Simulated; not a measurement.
# Molecular dynamics of C$_{3}$H$_{4}$F$_{2}$ (part 1 of 5)

The run: molecular dynamics of C$_{3}$H$_{4}$F$_{2}$. Method and program: RHF/def2-SVP.

It belongs to a series of runs on one base structure; here: dynamics from the highest image of the converged band. Figures and captions count atoms from 1; the log counts them from 0 in places.

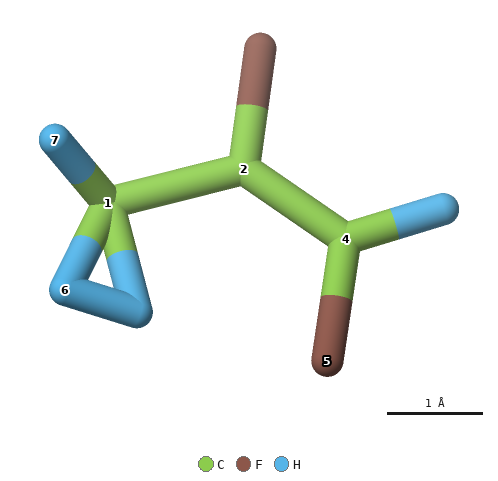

*The input geometry (stick view, seen at a tilt; atoms are numbered from 1 in the order of the input).*

Bond lengths as drawn: C–C 1.32 to 1.47 Å, C–F 1.32 to 1.35 Å, C–H 1.08 to 1.31 Å and H–H 0.82 Å.

Input
```yaml
crystal:
  periodic: [false, false, false]
  atoms:
    - { symbol: C, position_ang: [0.087446, -1.194813, -0.322985] }
    - { symbol: C, position_ang: [0.569821, 0.044573, 0.311504] }
    - { symbol: F, position_ang: [1.858656, -0.035693, 0.578848] }
    - { symbol: C, position_ang: [-0.079805, 1.127206, 0.694594] }
    - { symbol: F, position_ang: [-1.38959, 1.207815, 0.395612] }
    - { symbol: H, position_ang: [-0.897392, -1.16515, -1.126528] }
    - { symbol: H, position_ang: [0.668486, -1.391239, -1.22853] }
    - { symbol: H, position_ang: [-1.054682, -0.603291, -0.554941] }
    - { symbol: H, position_ang: [0.32556, 1.964294, 1.235327] }
basis:
  gaussian: { orbitals: def2-SVP }
hamiltonian:
  xc: hf
md:
  timestep: 0.5
  n_steps: 200
  ensemble: nve
  temperature: 300.0
  initial_velocities: maxwell_boltzmann
  seed: 4514
```

Run on 1 thread of Intel Xeon (Sapphire Rapids), 16 GiB of memory available, shared host.

Launched with:
```bash
dft run input.yaml --threads 1 --pin off --max-ram 2048MiB --backend cpu --events-out ev --progress --plain --runs-dir out
```

Log
```
Engine: dft, x86_64-unknown-linux-gnu
Functional definition: HF
  exchange = exact_x
  correlation = 0
1003 factors; integrals over basis functions are off by at most 4.2e-4 eV
mean field evaluation 1: about -8550.7459 eV, gradient 3.0e1 eV
mean field evaluation 2: about -8550.9037 eV, gradient 3.0e1 eV
mean field evaluation 4: about -8553.2106 eV, gradient 4.0e0 eV
mean field evaluation 8: about -8553.2564 eV, gradient 6.9e-4 eV
mean field -8553.25644382 eV, -314.3263767050 hartree, gradient 2.4e-5 eV, S^2 0.000000; 0 other end points of the search recorded, 0 dependent functions left out
the calculation of the forces begins
reference -8553.25644382 eV, -314.3263767050 hartree; 20, 20 occupied and 70, 70 virtual orbitals, 1003 factors
md step     0: t =     0.00 fs  T =   300.0 K  F+E_penalty+E_count = -8553.25644382 eV  E_kin = 0.271446 eV  conserved = -8552.98499782 eV  (37 SCF iters)
these checks for a lower state are left out or cut short: starts, cluster_reference, orbital_swaps, neighbouring_geometries, increment
1003 factors; integrals over basis functions are off by at most 4.3e-4 eV
mean field evaluation 16: about -8553.2406 eV, gradient 5.4e-3 eV
mean field -8553.24055343 eV, -314.3257927440 hartree, gradient 6.4e-5 eV, S^2 0.000000; 0 other end points of the search recorded, 0 dependent functions left out
the calculation of the forces begins
reference -8553.24055343 eV, -314.3257927440 hartree; 20, 20 occupied and 70, 70 virtual orbitals, 1003 factors
md step     1: t =     0.50 fs  T =   282.7 K  F+E_penalty+E_count = -8553.24055343 eV  E_kin = 0.255824 eV  conserved = -8552.98472911 eV  (37 SCF iters)
[... from here on the SCF iterations and repeated set-up lines of each step are left out, up to the last step ...]
md step     2: t =     1.00 fs  T =   237.8 K  F+E_penalty+E_count = -8553.19901020 eV  E_kin = 0.215197 eV  conserved = -8552.98381305 eV  (37 SCF iters)
md step     3: t =     1.50 fs  T =   181.1 K  F+E_penalty+E_count = -8553.14643533 eV  E_kin = 0.163849 eV  conserved = -8552.98258608 eV  (37 SCF iters)
md step     4: t =     2.00 fs  T =   133.1 K  F+E_penalty+E_count = -8553.10201120 eV  E_kin = 0.120407 eV  conserved = -8552.98160406 eV  (38 SCF iters)
md step     5: t =     2.50 fs  T =   110.0 K  F+E_penalty+E_count = -8553.08092641 eV  E_kin = 0.099569 eV  conserved = -8552.98135706 eV  (39 SCF iters)
md step     6: t =     3.00 fs  T =   116.1 K  F+E_penalty+E_count = -8553.08699824 eV  E_kin = 0.105052 eV  conserved = -8552.98194649 eV  (38 SCF iters)
md step     7: t =     3.50 fs  T =   141.6 K  F+E_penalty+E_count = -8553.11116336 eV  E_kin = 0.128146 eV  conserved = -8552.98301687 eV  (39 SCF iters)
md step     8: t =     4.00 fs  T =   168.9 K  F+E_penalty+E_count = -8553.13682210 eV  E_kin = 0.152817 eV  conserved = -8552.98400544 eV  (38 SCF iters)
md step     9: t =     4.50 fs  T =   181.2 K  F+E_penalty+E_count = -8553.14844890 eV  E_kin = 0.163988 eV  conserved = -8552.98446107 eV  (38 SCF iters)
md step    10: t =     5.00 fs  T =   170.7 K  F+E_penalty+E_count = -8553.13869387 eV  E_kin = 0.154484 eV  conserved = -8552.98420980 eV  (39 SCF iters)
md step    11: t =     5.50 fs  T =   141.3 K  F+E_penalty+E_count = -8553.11122263 eV  E_kin = 0.127839 eV  conserved = -8552.98338371 eV  (39 SCF iters)
md step    12: t =     6.00 fs  T =   106.4 K  F+E_penalty+E_count = -8553.07864558 eV  E_kin = 0.096257 eV  conserved = -8552.98238816 eV  (39 SCF iters)
md step    13: t =     6.50 fs  T =    82.3 K  F+E_penalty+E_count = -8553.05618780 eV  E_kin = 0.074450 eV  conserved = -8552.98173755 eV  (38 SCF iters)
md step    14: t =     7.00 fs  T =    79.7 K  F+E_penalty+E_count = -8553.05384694 eV  E_kin = 0.072113 eV  conserved = -8552.98173345 eV  (38 SCF iters)
md step    15: t =     7.50 fs  T =    99.0 K  F+E_penalty+E_count = -8553.07180530 eV  E_kin = 0.089542 eV  conserved = -8552.98226333 eV  (38 SCF iters)
md step    16: t =     8.00 fs  T =   131.5 K  F+E_penalty+E_count = -8553.10193665 eV  E_kin = 0.118967 eV  conserved = -8552.98296954 eV  (37 SCF iters)
md step    17: t =     8.50 fs  T =   165.2 K  F+E_penalty+E_count = -8553.13308291 eV  E_kin = 0.149519 eV  conserved = -8552.98356365 eV  (37 SCF iters)
md step    18: t =     9.00 fs  T =   189.7 K  F+E_penalty+E_count = -8553.15562230 eV  E_kin = 0.171686 eV  conserved = -8552.98393621 eV  (37 SCF iters)
md step    19: t =     9.50 fs  T =   198.3 K  F+E_penalty+E_count = -8553.16350316 eV  E_kin = 0.179439 eV  conserved = -8552.98406429 eV  (38 SCF iters)
md step    20: t =    10.00 fs  T =   188.9 K  F+E_penalty+E_count = -8553.15483678 eV  E_kin = 0.170920 eV  conserved = -8552.98391699 eV  (38 SCF iters)
md step    21: t =    10.50 fs  T =   164.5 K  F+E_penalty+E_count = -8553.13234090 eV  E_kin = 0.148868 eV  conserved = -8552.98347309 eV  (37 SCF iters)
md step    22: t =    11.00 fs  T =   133.3 K  F+E_penalty+E_count = -8553.10342223 eV  E_kin = 0.120605 eV  conserved = -8552.98281690 eV  (37 SCF iters)
md step    23: t =    11.50 fs  T =   106.5 K  F+E_penalty+E_count = -8553.07860377 eV  E_kin = 0.096408 eV  conserved = -8552.98219555 eV  (37 SCF iters)
md step    24: t =    12.00 fs  T =    94.7 K  F+E_penalty+E_count = -8553.06760645 eV  E_kin = 0.085675 eV  conserved = -8552.98193105 eV  (37 SCF iters)
md step    25: t =    12.50 fs  T =   102.0 K  F+E_penalty+E_count = -8553.07451571 eV  E_kin = 0.092317 eV  conserved = -8552.98219899 eV  (37 SCF iters)
md step    26: t =    13.00 fs  T =   124.3 K  F+E_penalty+E_count = -8553.09528035 eV  E_kin = 0.112430 eV  conserved = -8552.98285078 eV  (37 SCF iters)
md step    27: t =    13.50 fs  T =   150.9 K  F+E_penalty+E_count = -8553.12003566 eV  E_kin = 0.136565 eV  conserved = -8552.98347053 eV  (37 SCF iters)
md step    28: t =    14.00 fs  T =   172.0 K  F+E_penalty+E_count = -8553.13930760 eV  E_kin = 0.155639 eV  conserved = -8552.98366836 eV  (37 SCF iters)
md step    29: t =    14.50 fs  T =   183.9 K  F+E_penalty+E_count = -8553.14978535 eV  E_kin = 0.166405 eV  conserved = -8552.98338024 eV  (36 SCF iters)
md step    30: t =    15.00 fs  T =   190.5 K  F+E_penalty+E_count = -8553.15531099 eV  E_kin = 0.172408 eV  conserved = -8552.98290336 eV  (37 SCF iters)
md step    31: t =    15.50 fs  T =   199.0 K  F+E_penalty+E_count = -8553.16266746 eV  E_kin = 0.180070 eV  conserved = -8552.98259792 eV  (37 SCF iters)
md step    32: t =    16.00 fs  T =   214.2 K  F+E_penalty+E_count = -8553.17640935 eV  E_kin = 0.193846 eV  conserved = -8552.98256371 eV  (37 SCF iters)
md step    33: t =    16.50 fs  T =   237.2 K  F+E_penalty+E_count = -8553.19727542 eV  E_kin = 0.214632 eV  conserved = -8552.98264365 eV  (37 SCF iters)
md step    34: t =    17.00 fs  T =   267.0 K  F+E_penalty+E_count = -8553.22427236 eV  E_kin = 0.241606 eV  conserved = -8552.98266665 eV  (37 SCF iters)
md step    35: t =    17.50 fs  T =   303.4 K  F+E_penalty+E_count = -8553.25711557 eV  E_kin = 0.274512 eV  conserved = -8552.98260371 eV  (36 SCF iters)
md step    36: t =    18.00 fs  T =   347.3 K  F+E_penalty+E_count = -8553.29675033 eV  E_kin = 0.314223 eV  conserved = -8552.98252772 eV  (37 SCF iters)
md step    37: t =    18.50 fs  T =   400.0 K  F+E_penalty+E_count = -8553.34438630 eV  E_kin = 0.361883 eV  conserved = -8552.98250335 eV  (36 SCF iters)
md step    38: t =    19.00 fs  T =   462.1 K  F+E_penalty+E_count = -8553.40061476 eV  E_kin = 0.418099 eV  conserved = -8552.98251602 eV  (36 SCF iters)
md step    39: t =    19.50 fs  T =   534.1 K  F+E_penalty+E_count = -8553.46569007 eV  E_kin = 0.483225 eV  conserved = -8552.98246539 eV  (37 SCF iters)
md step    40: t =    20.00 fs  T =   617.6 K  F+E_penalty+E_count = -8553.54106524 eV  E_kin = 0.558846 eV  conserved = -8552.98221968 eV  (37 SCF iters)
md step    41: t =    20.50 fs  T =   718.0 K  F+E_penalty+E_count = -8553.63134052 eV  E_kin = 0.649630 eV  conserved = -8552.98171022 eV  (36 SCF iters)
md step    42: t =    21.00 fs  T =   844.6 K  F+E_penalty+E_count = -8553.74520110 eV  E_kin = 0.764187 eV  conserved = -8552.98101397 eV  (35 SCF iters)
md step    43: t =    21.50 fs  T =  1009.9 K  F+E_penalty+E_count = -8553.89415866 eV  E_kin = 0.913804 eV  conserved = -8552.98035423 eV  (35 SCF iters)
md step    44: t =    22.00 fs  T =  1225.9 K  F+E_penalty+E_count = -8554.08918810 eV  E_kin = 1.109196 eV  conserved = -8552.97999227 eV  (34 SCF iters)
md step    45: t =    22.50 fs  T =  1499.5 K  F+E_penalty+E_count = -8554.33685948 eV  E_kin = 1.356758 eV  conserved = -8552.98010163 eV  (34 SCF iters)
md step    46: t =    23.00 fs  T =  1830.3 K  F+E_penalty+E_count = -8554.63682179 eV  E_kin = 1.656104 eV  conserved = -8552.98071751 eV  (34 SCF iters)
md step    47: t =    23.50 fs  T =  2210.0 K  F+E_penalty+E_count = -8554.98140773 eV  E_kin = 1.999644 eV  conserved = -8552.98176342 eV  (33 SCF iters)
md step    48: t =    24.00 fs  T =  2623.5 K  F+E_penalty+E_count = -8555.35693568 eV  E_kin = 2.373811 eV  conserved = -8552.98312438 eV  (33 SCF iters)
md step    49: t =    24.50 fs  T =  3051.2 K  F+E_penalty+E_count = -8555.74557447 eV  E_kin = 2.760821 eV  conserved = -8552.98475342 eV  (33 SCF iters)
md step    50: t =    25.00 fs  T =  3469.9 K  F+E_penalty+E_count = -8556.12633065 eV  E_kin = 3.139616 eV  conserved = -8552.98671465 eV  (33 SCF iters)
md step    51: t =    25.50 fs  T =  3852.5 K  F+E_penalty+E_count = -8556.47478378 eV  E_kin = 3.485793 eV  conserved = -8552.98899114 eV  (33 SCF iters)
md step    52: t =    26.00 fs  T =  4169.7 K  F+E_penalty+E_count = -8556.76399951 eV  E_kin = 3.772805 eV  conserved = -8552.99119460 eV  (33 SCF iters)
md step    53: t =    26.50 fs  T =  4395.4 K  F+E_penalty+E_count = -8556.96973393 eV  E_kin = 3.977056 eV  conserved = -8552.99267743 eV  (33 SCF iters)
md step    54: t =    27.00 fs  T =  4514.9 K  F+E_penalty+E_count = -8557.07819714 eV  E_kin = 4.085146 eV  conserved = -8552.99305152 eV  (33 SCF iters)
md step    55: t =    27.50 fs  T =  4528.9 K  F+E_penalty+E_count = -8557.09029458 eV  E_kin = 4.097851 eV  conserved = -8552.99244321 eV  (33 SCF iters)
md step    56: t =    28.00 fs  T =  4451.9 K  F+E_penalty+E_count = -8557.01944309 eV  E_kin = 4.028174 eV  conserved = -8552.99126927 eV  (33 SCF iters)
md step    57: t =    28.50 fs  T =  4305.7 K  F+E_penalty+E_count = -8556.88577946 eV  E_kin = 3.895853 eV  conserved = -8552.98992604 eV  (33 SCF iters)
md step    58: t =    29.00 fs  T =  4113.7 K  F+E_penalty+E_count = -8556.71081099 eV  E_kin = 3.722162 eV  conserved = -8552.98864942 eV  (32 SCF iters)
md step    59: t =    29.50 fs  T =  3897.9 K  F+E_penalty+E_count = -8556.51440641 eV  E_kin = 3.526888 eV  conserved = -8552.98751791 eV  (33 SCF iters)
md step    60: t =    30.00 fs  T =  3677.4 K  F+E_penalty+E_count = -8556.31395420 eV  E_kin = 3.327417 eV  conserved = -8552.98653721 eV  (33 SCF iters)
md step    61: t =    30.50 fs  T =  3468.8 K  F+E_penalty+E_count = -8556.12438757 eV  E_kin = 3.138646 eV  conserved = -8552.98574122 eV  (33 SCF iters)
md step    62: t =    31.00 fs  T =  3285.1 K  F+E_penalty+E_count = -8555.95765111 eV  E_kin = 2.972419 eV  conserved = -8552.98523180 eV  (33 SCF iters)
md step    63: t =    31.50 fs  T =  3134.4 K  F+E_penalty+E_count = -8555.82114836 eV  E_kin = 2.836034 eV  conserved = -8552.98511388 eV  (36 SCF iters)
md step    64: t =    32.00 fs  T =  3018.1 K  F+E_penalty+E_count = -8555.71618630 eV  E_kin = 2.730804 eV  conserved = -8552.98538239 eV  (32 SCF iters)
md step    65: t =    32.50 fs  T =  2931.2 K  F+E_penalty+E_count = -8555.63807349 eV  E_kin = 2.652195 eV  conserved = -8552.98587831 eV  (33 SCF iters)
md step    66: t =    33.00 fs  T =  2864.8 K  F+E_penalty+E_count = -8555.57849777 eV  E_kin = 2.592125 eV  conserved = -8552.98637284 eV  (33 SCF iters)
md step    67: t =    33.50 fs  T =  2809.7 K  F+E_penalty+E_count = -8555.52898718 eV  E_kin = 2.542280 eV  conserved = -8552.98670758 eV  (33 SCF iters)
md step    68: t =    34.00 fs  T =  2759.1 K  F+E_penalty+E_count = -8555.48338318 eV  E_kin = 2.496478 eV  conserved = -8552.98690471 eV  (33 SCF iters)
md step    69: t =    34.50 fs  T =  2708.3 K  F+E_penalty+E_count = -8555.43773835 eV  E_kin = 2.450528 eV  conserved = -8552.98721022 eV  (33 SCF iters)
md step    70: t =    35.00 fs  T =  2651.5 K  F+E_penalty+E_count = -8555.38719441 eV  E_kin = 2.399165 eV  conserved = -8552.98802927 eV  (33 SCF iters)
md step    71: t =    35.50 fs  T =  2576.8 K  F+E_penalty+E_count = -8555.32117083 eV  E_kin = 2.331543 eV  conserved = -8552.98962818 eV  (33 SCF iters)
md step    72: t =    36.00 fs  T =  2464.6 K  F+E_penalty+E_count = -8555.22148672 eV  E_kin = 2.229984 eV  conserved = -8552.99150304 eV  (33 SCF iters)
md step    73: t =    36.50 fs  T =  2299.6 K  F+E_penalty+E_count = -8555.07236972 eV  E_kin = 2.080748 eV  conserved = -8552.99162139 eV  (33 SCF iters)
md step    74: t =    37.00 fs  T =  2105.3 K  F+E_penalty+E_count = -8554.89164034 eV  E_kin = 1.904918 eV  conserved = -8552.98672262 eV  (34 SCF iters)
md step    75: t =    37.50 fs  T =  1985.3 K  F+E_penalty+E_count = -8554.77294965 eV  E_kin = 1.796351 eV  conserved = -8552.97659848 eV  (34 SCF iters)
md step    76: t =    38.00 fs  T =  2102.5 K  F+E_penalty+E_count = -8554.87316822 eV  E_kin = 1.902346 eV  conserved = -8552.97082212 eV  (34 SCF iters)
md step    77: t =    38.50 fs  T =  2531.1 K  F+E_penalty+E_count = -8555.27056404 eV  E_kin = 2.290227 eV  conserved = -8552.98033721 eV  (34 SCF iters)
md step    78: t =    39.00 fs  T =  3127.7 K  F+E_penalty+E_count = -8555.82740721 eV  E_kin = 2.830046 eV  conserved = -8552.99736096 eV  (34 SCF iters)
md step    79: t =    39.50 fs  T =  3635.5 K  F+E_penalty+E_count = -8556.29568289 eV  E_kin = 3.289471 eV  conserved = -8553.00621195 eV  (35 SCF iters)
md step    80: t =    40.00 fs  T =  3894.3 K  F+E_penalty+E_count = -8556.52796157 eV  E_kin = 3.523638 eV  conserved = -8553.00432386 eV  (33 SCF iters)
md step    81: t =    40.50 fs  T =  3900.7 K  F+E_penalty+E_count = -8556.52718638 eV  E_kin = 3.529429 eV  conserved = -8552.99775723 eV  (33 SCF iters)
md step    82: t =    41.00 fs  T =  3735.1 K  F+E_penalty+E_count = -8556.37107524 eV  E_kin = 3.379632 eV  conserved = -8552.99144303 eV  (33 SCF iters)
md step    83: t =    41.50 fs  T =  3485.6 K  F+E_penalty+E_count = -8556.14101336 eV  E_kin = 3.153829 eV  conserved = -8552.98718411 eV  (33 SCF iters)
md step    84: t =    42.00 fs  T =  3213.7 K  F+E_penalty+E_count = -8555.89273168 eV  E_kin = 2.907778 eV  conserved = -8552.98495343 eV  (34 SCF iters)
md step    85: t =    42.50 fs  T =  2951.2 K  F+E_penalty+E_count = -8555.65440413 eV  E_kin = 2.670317 eV  conserved = -8552.98408738 eV  (35 SCF iters)
md step    86: t =    43.00 fs  T =  2709.2 K  F+E_penalty+E_count = -8555.43527402 eV  E_kin = 2.451376 eV  conserved = -8552.98389801 eV  (34 SCF iters)
md step    87: t =    43.50 fs  T =  2488.4 K  F+E_penalty+E_count = -8555.23542269 eV  E_kin = 2.251526 eV  conserved = -8552.98389698 eV  (35 SCF iters)
md step    88: t =    44.00 fs  T =  2286.8 K  F+E_penalty+E_count = -8555.05297657 eV  E_kin = 2.069180 eV  conserved = -8552.98379696 eV  (35 SCF iters)
md step    89: t =    44.50 fs  T =  2105.4 K  F+E_penalty+E_count = -8554.88843884 eV  E_kin = 1.905008 eV  conserved = -8552.98343049 eV  (35 SCF iters)
md step    90: t =    45.00 fs  T =  1950.0 K  F+E_penalty+E_count = -8554.74710077 eV  E_kin = 1.764384 eV  conserved = -8552.98271638 eV  (35 SCF iters)
md step    91: t =    45.50 fs  T =  1832.7 K  F+E_penalty+E_count = -8554.63994070 eV  E_kin = 1.658224 eV  conserved = -8552.98171648 eV  (35 SCF iters)
md step    92: t =    46.00 fs  T =  1770.0 K  F+E_penalty+E_count = -8554.58226441 eV  E_kin = 1.601557 eV  conserved = -8552.98070785 eV  (35 SCF iters)
md step    93: t =    46.50 fs  T =  1778.4 K  F+E_penalty+E_count = -8554.58928323 eV  E_kin = 1.609165 eV  conserved = -8552.98011824 eV  (36 SCF iters)
md step    94: t =    47.00 fs  T =  1867.4 K  F+E_penalty+E_count = -8554.66989650 eV  E_kin = 1.689645 eV  conserved = -8552.98025170 eV  (36 SCF iters)
md step    95: t =    47.50 fs  T =  2035.3 K  F+E_penalty+E_count = -8554.82264793 eV  E_kin = 1.841625 eV  conserved = -8552.98102332 eV  (35 SCF iters)
md step    96: t =    48.00 fs  T =  2271.5 K  F+E_penalty+E_count = -8555.03734784 eV  E_kin = 2.055331 eV  conserved = -8552.98201666 eV  (33 SCF iters)
md step    97: t =    48.50 fs  T =  2562.3 K  F+E_penalty+E_count = -8555.30128309 eV  E_kin = 2.318436 eV  conserved = -8552.98284670 eV  (33 SCF iters)
md step    98: t =    49.00 fs  T =  2897.0 K  F+E_penalty+E_count = -8555.60481554 eV  E_kin = 2.621302 eV  conserved = -8552.98351373 eV  (33 SCF iters)
md step    99: t =    49.50 fs  T =  3267.8 K  F+E_penalty+E_count = -8555.94132186 eV  E_kin = 2.956733 eV  conserved = -8552.98458854 eV  (34 SCF iters)
md step   100: t =    50.00 fs  T =  3659.8 K  F+E_penalty+E_count = -8556.29881784 eV  E_kin = 3.311475 eV  conserved = -8552.98734277 eV  (32 SCF iters)
md step   101: t =    50.50 fs  T =  4031.8 K  F+E_penalty+E_count = -8556.64184635 eV  E_kin = 3.648036 eV  conserved = -8552.99381056 eV  (33 SCF iters)
md step   102: t =    51.00 fs  T =  4286.6 K  F+E_penalty+E_count = -8556.88457212 eV  E_kin = 3.878636 eV  conserved = -8553.00593580 eV  (33 SCF iters)
md step   103: t =    51.50 fs  T =  4256.7 K  F+E_penalty+E_count = -8556.87246791 eV  E_kin = 3.851540 eV  conserved = -8553.02092778 eV  (33 SCF iters)
md step   104: t =    52.00 fs  T =  3784.1 K  F+E_penalty+E_count = -8556.44494017 eV  E_kin = 3.423917 eV  conserved = -8553.02102364 eV  (33 SCF iters)
md step   105: t =    52.50 fs  T =  2998.7 K  F+E_penalty+E_count = -8555.69613446 eV  E_kin = 2.713278 eV  conserved = -8552.98285684 eV  (33 SCF iters)
md step   106: t =    53.00 fs  T =  2499.5 K  F+E_penalty+E_count = -8555.20910535 eV  E_kin = 2.261630 eV  conserved = -8552.94747578 eV  (36 SCF iters)
md step   107: t =    53.50 fs  T =  2725.1 K  F+E_penalty+E_count = -8555.44508918 eV  E_kin = 2.465699 eV  conserved = -8552.97939053 eV  (33 SCF iters)
md step   108: t =    54.00 fs  T =  3285.7 K  F+E_penalty+E_count = -8555.99131067 eV  E_kin = 2.972971 eV  conserved = -8553.01833948 eV  (33 SCF iters)
md step   109: t =    54.50 fs  T =  3582.9 K  F+E_penalty+E_count = -8556.26123468 eV  E_kin = 3.241871 eV  conserved = -8553.01936363 eV  (33 SCF iters)
md step   110: t =    55.00 fs  T =  3472.2 K  F+E_penalty+E_count = -8556.14622769 eV  E_kin = 3.141682 eV  conserved = -8553.00454616 eV  (32 SCF iters)
md step   111: t =    55.50 fs  T =  3107.0 K  F+E_penalty+E_count = -8555.80369609 eV  E_kin = 2.811276 eV  conserved = -8552.99241980 eV  (33 SCF iters)
md step   112: t =    56.00 fs  T =  2655.7 K  F+E_penalty+E_count = -8555.38919260 eV  E_kin = 2.402900 eV  conserved = -8552.98629292 eV  (33 SCF iters)
```

Run time: the run behind this (9 atoms in its input) took 4.7 min (wall time) on one thread of Intel Xeon Platinum 8488C (Sapphire Rapids). The machine was shared with other jobs. The program was a development build.
